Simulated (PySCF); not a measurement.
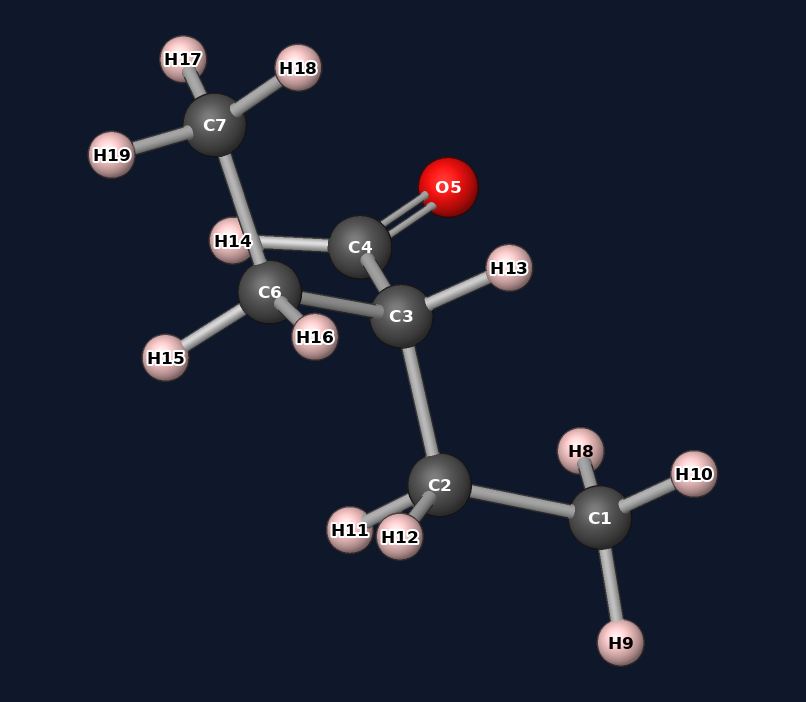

The questions are on isotropic NMR shieldings of the C atoms. Geometry: a frame of a GFN2-xTB molecular-dynamics simulation, not a minimum. Method: GIAO PBE0/pcSseg-1 NMR shielding, non-relativistic, gas phase (PySCF 2.14.0).

List the isotropic NMR shieldings of the C atoms.

| atom | σ (ppm) |
| --- | --- |
| C1 | 172.1 |
| C2 | 165.4 |
| C3 | 131.6 |
| C4 | −20.5 |
| C6 | 150.2 |
| C7 | 171.5 |

The PBE0/pcSseg-1 NMR shielding run behind this (19 atoms in its input) needed 70 s (wall time) on one thread (processor not recorded).
